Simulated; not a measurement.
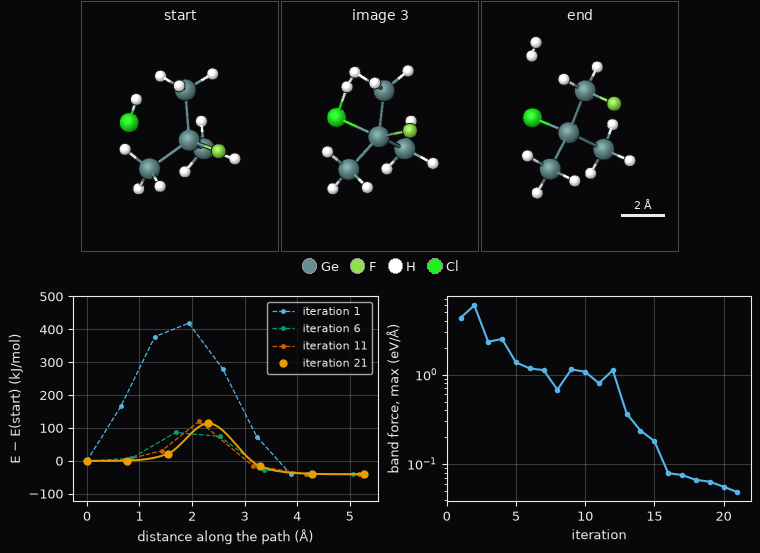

A nudged-elastic-band calculation for Ge4H10ClF. Images are numbered from 0 (start) to 6 (end). The plot follows the band through its iterations. The picture is a ball-and-stick view, seen from a free direction.

All numbers below come from an electronic-structure code, RKS PBE0-D4/def2-SVP. Set-up: 5 movable images; climbing image.

Judge this run.

Answer. The run is converged, with reservations. The band converged in 21 iterations. The largest component of the band force went from 4.3 to 0.048 eV/Å. The climbing image converged on the top of the path. The largest force component is 0.21 eV/Å at the start and 0.48 eV/Å at the end; unless such forces sit on atoms held in place, that end is no minimum, and the barrier measured from it can be far off. The first iteration put the highest image at 418.8 kJ/mol. The highest point, image 3, lies 114.2 kJ/mol above the start and 154.2 kJ/mol above the end; the end is at −40.1 kJ/mol relative to the start.

The run behind this (16 atoms in its input) took 3.9 min on one NVIDIA H100 GPU, with 4 threads of AMD EPYC 7R13. The host and GPU were shared with other jobs. The program was a development build.
